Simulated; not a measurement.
# The band structure of Ti₂CO₂

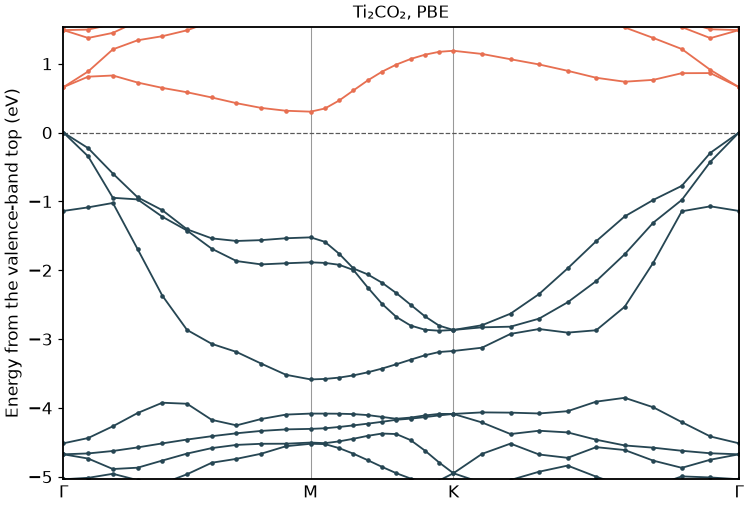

A single layer of Ti₂CO₂ with a hexagonal cell, 4.4 Å from its lowest to its highest nuclei, with a = 3.010 Å in the plane. The bands below were calculated with the PBE functional (a plane-wave cutoff of 420 eV and 9 × 9 × 1 k-points). Dots are the computed points. Zero is the top of the valence band.

On the lines shown, the highest filled state is at Γ, the lowest empty one at M. The gap between them is 0.30 eV and indirect; the smallest vertical gap is 0.66 eV, at Γ. The uppermost set of filled bands, three in number, spans 3.6 eV on these lines. PBE as a rule gives too small a gap, so the measured one is probably larger.

| point | highest filled (eV) | lowest empty (eV) | difference (eV) |
| --- | --- | --- | --- |
| Γ | 0.00 | 0.66 | 0.66 |
| M | −1.52 | 0.30 | 1.83 |
| K | −2.87 | 1.19 | 4.06 |

Cost of the run (SCF and bands, PBE, Ti2CO2, 5 atoms, k-mesh 9×9×1, cutoff 420 eV): 13 s of wall time on 1 × NVIDIA H100 80GB HBM3 (shared by up to 6 runs) with 3 threads of AMD EPYC 7R13 (Zen 3), shared host.
